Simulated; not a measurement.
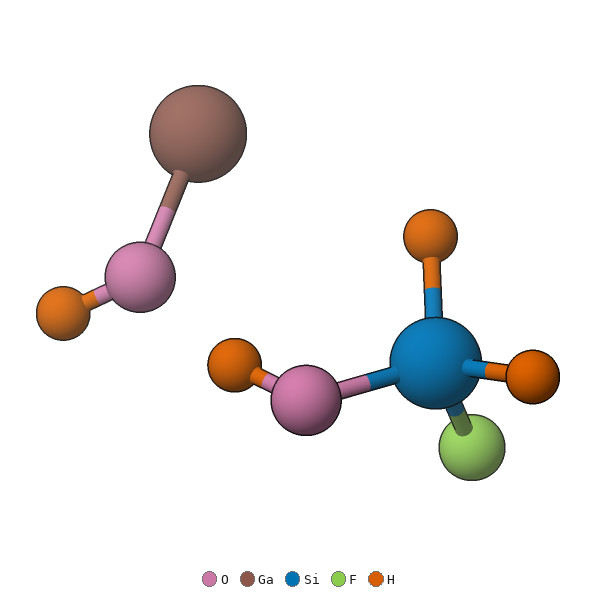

Starting geometry of the run.

Input file:

```yaml
crystal:
  periodic: [false, false, false]
  atoms:
    - {symbol: O, position_ang: [-1.471610, 0.589121, 1.205624]}
    - {symbol: Ga, position_ang: [-0.465955, 2.078344, 1.644796]}
    - {symbol: Si, position_ang: [1.057315, -0.517322, -0.884700]}
    - {symbol: O, position_ang: [-0.109879, -1.315884, -0.110243]}
    - {symbol: F, position_ang: [0.583658, 0.039379, -2.306527]}
    - {symbol: H, position_ang: [-2.427829, 0.551832, 1.283716]}
    - {symbol: H, position_ang: [1.461950, 0.698881, -0.113315]}
    - {symbol: H, position_ang: [2.193099, -1.427885, -1.128489]}
    - {symbol: H, position_ang: [-0.732049, -0.742765, 0.391936]}
basis:
  gaussian: {orbitals: def2-SVP}
hamiltonian: {xc: {name: r2SCAN}}
correlation: {method: rpa}
md: {timestep: 2 fs, n_steps: 30, ensemble: nvt_nose_hoover, temperature: 300, initial_velocities: maxwell_boltzmann, seed: 423}
```

Command:

```sh
dft run in.yaml --threads 4 --pin off --events-out ev --progress --plain --max-ram 10444MiB
```

Result:

```
Error: forces are implemented only for Hartree–Fock and Kohn–Sham states of molecules, for MP2, coupled cluster and FCI on these and for active spaces without a correction or with SC-NEVPT2: ask for no forces
```

The input was rejected before any iteration.

Time and hardware: the calculation behind this (9 atoms in its input) lasted 0.05 s of wall time on 4 threads (processor not recorded). The program was a development build.
